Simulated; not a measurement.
# Work function of Na/Ir(111)

A slab of Na/Ir(111) between vacuum on both sides (PBE, 6 × 6 k-points in the plane). The curve is the electrostatic potential energy of an electron, averaged over planes parallel to the surface; zero is the Fermi level.

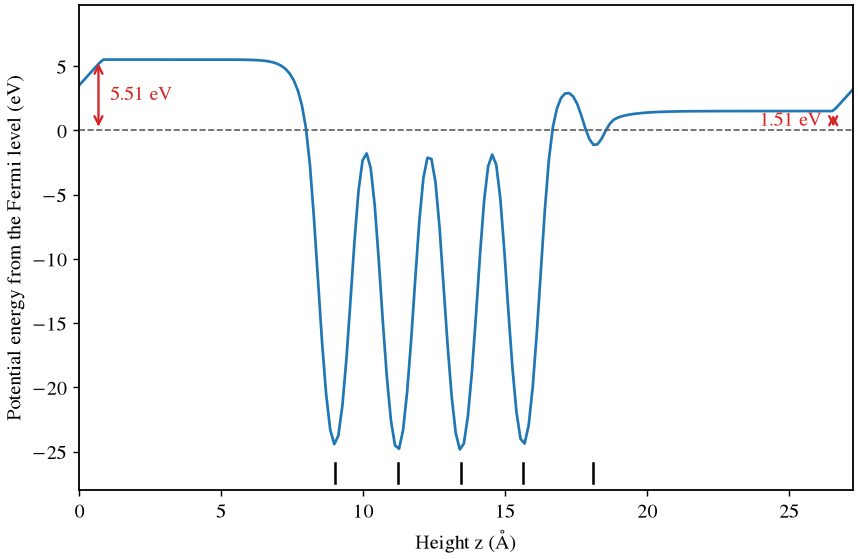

Away from the slab the potential is flat, and its height above the Fermi level is the work function: 1.51 eV on the upper face and 5.51 eV on the lower one. The difference of 4.00 eV is the step that the slab's dipole makes between its two sides. The kink at the cell's edge is the counter-step of the dipole correction. The ticks at the foot mark the five atomic layers, the adsorbate among them, 9.1 Å from the first to the last. There is one Na atom to 25.5 Å² of surface. Na sits on the upper face alone, in fcc hollows; whether it would rather sit elsewhere isn't told here. The lower face is bare. Near the atoms the curve depends on how their cores are smoothed; only its flat parts count here. With so few layers the work function can still change by about a tenth of an eV as the slab grows.

Unless a measurement is named, the values are calculated.

Measured cost: 2.3 min on 4 threads of Arm Neoverse V1, shared host (relaxation of atoms and DOS, PBE, NaIr16, 17 atoms, k-mesh 6×6×1, cutoff 420 eV).
